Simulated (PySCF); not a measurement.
## Electronic structure of C4H7BOSi in real space

| atom | x (Å) | y (Å) | z (Å) |
| --- | --- | --- | --- |
| C | -2.2012 | 2.3873 | 0.5003 |
| C | -1.8580 | 1.2373 | 0.4271 |
| Si | -1.2696 | -0.5371 | 0.3369 |
| O | -2.0767 | -1.4140 | 1.4671 |
| B | 0.6413 | -0.7088 | 0.7152 |
| C | 1.6763 | -0.0165 | -0.1986 |
| C | 2.9662 | -0.3581 | -0.2527 |
| H | -2.5152 | 3.3906 | 0.5606 |
| H | -1.7724 | -0.9522 | -0.9960 |
| H | -3.0286 | -1.4190 | 1.5162 |
| H | 1.0486 | -1.3396 | 1.6165 |
| H | 1.3522 | 0.7666 | -0.8786 |
| H | 3.6690 | 0.0995 | -0.9340 |
| H | 3.3674 | -1.1366 | 0.3778 |

Geometry: GFN2-xTB.

These are results of PBE0/def2-SVPD, SCF density, gas phase (PySCF 2.14.0), not measurements.

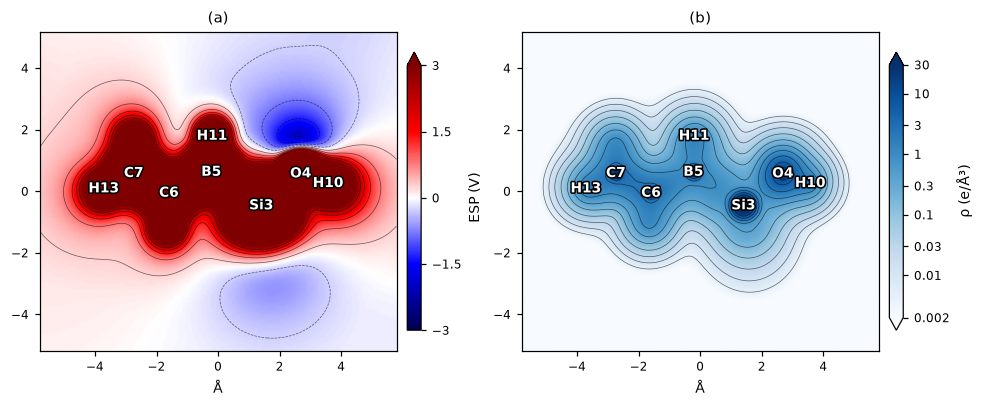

Figure 1. (a) electrostatic potential; (b) total electron density on the plane of atoms Si3, O4 and H10.

**What do the fields say about this system?**

- The plane passes through Si, O, B, C and H nuclei.
- C–B (1.54 Å): the density is about 1.5 e/Å³ at the midpoint.
- Si–O (1.64 Å): ρ is about 1.1 e/Å³ halfway.
- Si–B (1.96 Å): ρ at the midpoint is about 0.89 e/Å³.
- O–H (0.95 Å): ρ is about 3.7 e/Å³ halfway.
- C–C (1.34 Å): ρ is about 2.3 e/Å³ halfway.
- In this plane, outside the dense part of the molecule, the potential is most negative (−1.9 V) near O4.

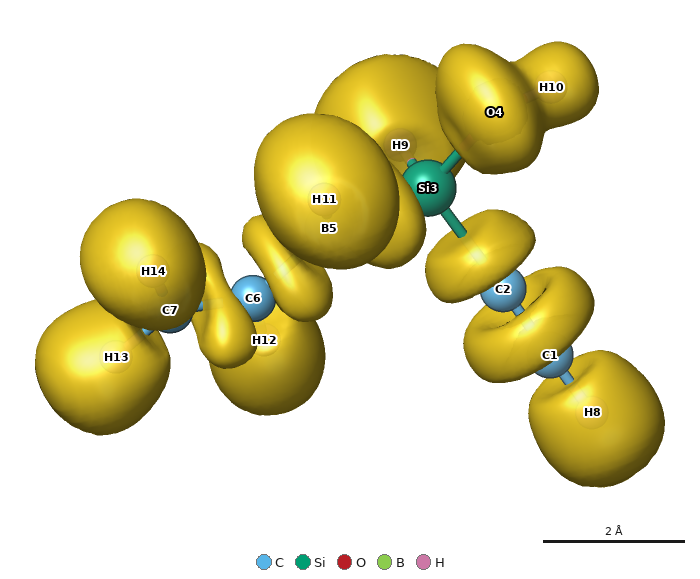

Figure 2. Isosurface of the electron localisation function at 0.75 (yellow), seen at a tilt. Core shells and regions of very low density are left out.

**Identify the bonds, lone pairs and shells in this picture.**

The ELF exceeds this value in one region between bonded B–C atoms (shared pairs), one region between bonded B–Si atoms (shared pairs), two regions between bonded C–C atoms (shared pairs), one region between bonded C–Si atoms (shared pairs), six regions around hydrogen nuclei and one joined region spread over several atoms (H, O), in which their bonds and any lone pairs are merged.


C–C (1.20 Å): the ELF peaks at about 0.85 between the atoms; a multiple bond. C–B (1.54 Å): the ELF peaks at about 0.95 between the atoms (localised, covalent bonding).

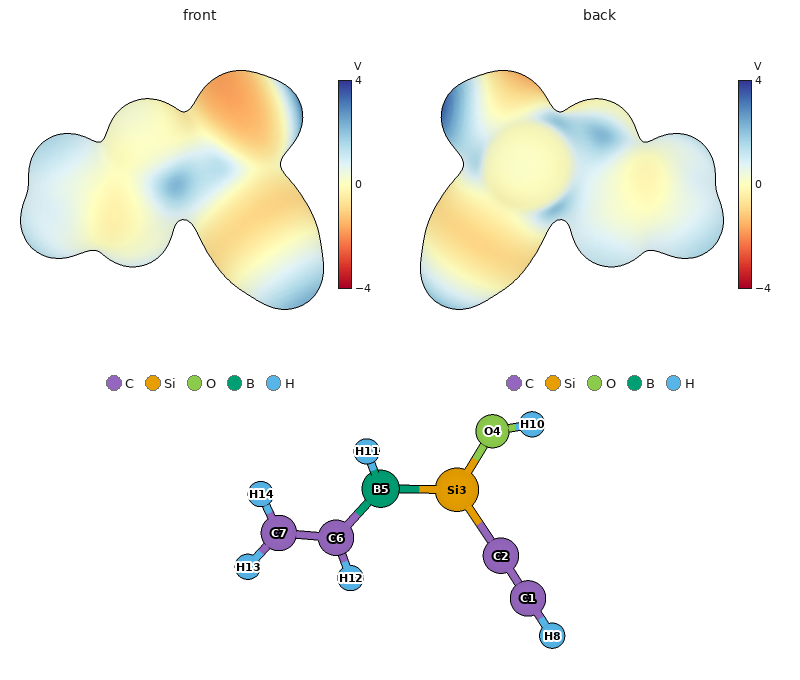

Figure 3. The electrostatic potential painted on the density surface at 0.004 e/bohr³, seen from the front and from behind; the colour scale runs from red (negative) to blue (positive). The bare structure is drawn below in the same view.

**Where is the surface potential most negative and most positive?**

The most negative region (about −1.7 V) lies over O4, the most positive (about +3.1 V) over H10. O4 is a likely acceptor of a hydrogen bond.

**How polar is the molecule by this calculation?**

Its dipole moment is 1.40 D.

Run time: the TDDFT PBE0/def2-SVPD run behind this (14 atoms in its input) took 61 s of wall time on one thread of Arm Neoverse N1, with a peak memory of 0.81 GiB. The host was shared with other jobs, which can slow a run.
